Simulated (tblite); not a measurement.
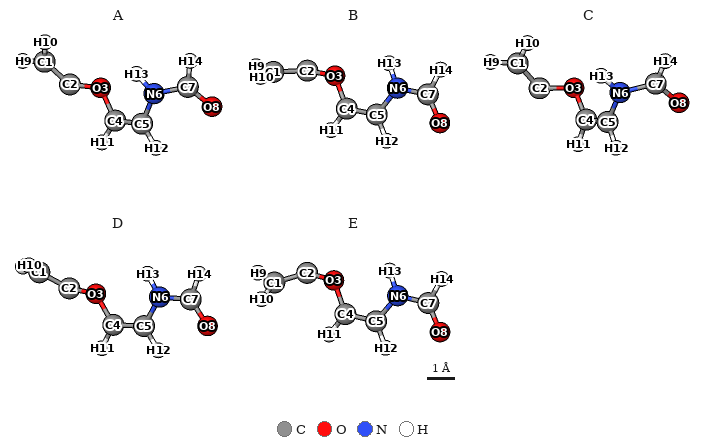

5 geometries from one relaxation of C₅H₆NO₂ (multiplicity 2), in shuffled order. A ball-and-stick model, seen at a tilt.

Method: GFN2-xTB geometry optimisation, gas phase (tblite). 

Order the frames from highest to lowest energy.

C, A, D, B, E. They are steps 0, 26, 57, 81, 141, at +26.1 kcal/mol, +6.04 kcal/mol, +1.83 kcal/mol, +0.56 kcal/mol relative to the last. H10 moves most after the best rigid fit: 2.19 Å. Largest moves by element: H 2.19 Å, O 1.20 Å, C 0.95 Å, N 0.60 Å. Some distances before and after: C7–O8 1.268 → 1.204 Å, C2–O3 1.375 → 1.318 Å, N6–C7 1.408 → 1.358 Å, N6–H13 1.057 → 1.010 Å. Among the angles between lasting bonds that change: C1–C2–O3 119.4° → 136.2°, N6–C7–H14 124.5° → 111.7°, O8–C7–H14 115.8° → 123.3°. Among other motions, groups turn about C2–O3 by about 70°, C5–N6 by about 60°, O3–C4 by about 50°. After 141 geometry steps the energy has fallen by 26.1 kcal/mol. Cost: 0.8 s on 1 thread of Arm Neoverse V1 (shared host).
